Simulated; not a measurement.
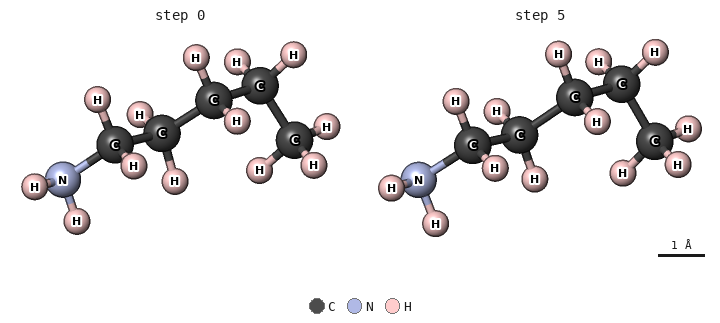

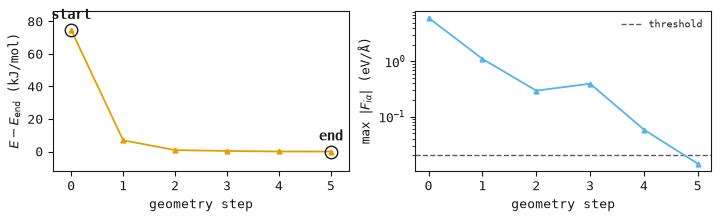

First and last geometry of a relaxation of C5H13N, with the history of the run. The picture is a ball-and-stick view, seen at a tilt.

The run prepares the start of a later molecular dynamics calculation, from a guessed geometry.

Method: RKS B3LYP/STO-3G. (no spin polarisation; force threshold 0.02 eV/Å; at most 40 steps)

> What do the curves and the structures tell?

It converged. After 5 geometry steps the energy has fallen by 74.7 kJ/mol. Largest force component: 6.2 eV/Å at the start, 0.014 eV/Å at the end. The N atom moves most after the best rigid fit: 0.11 Å. By element the largest moves are N 0.11 Å, H 0.10 Å, C 0.07 Å. Among the contacts that change: C–C 1.448 → 1.560 Å, C–N 1.467 → 1.524 Å, C–H 1.054 → 1.103 Å, H–N 1.016 → 1.063 Å. Among the angles between lasting bonds that change: C–C–H 102.2° → 108.9°, C–C–H 115.5° → 109.8°, C–C–H 114.9° → 109.4°. The run took roughly 17 core-seconds on a shared host.

Limits of the set-up: STO-3G is a minimal basis, so the numbers are rough.
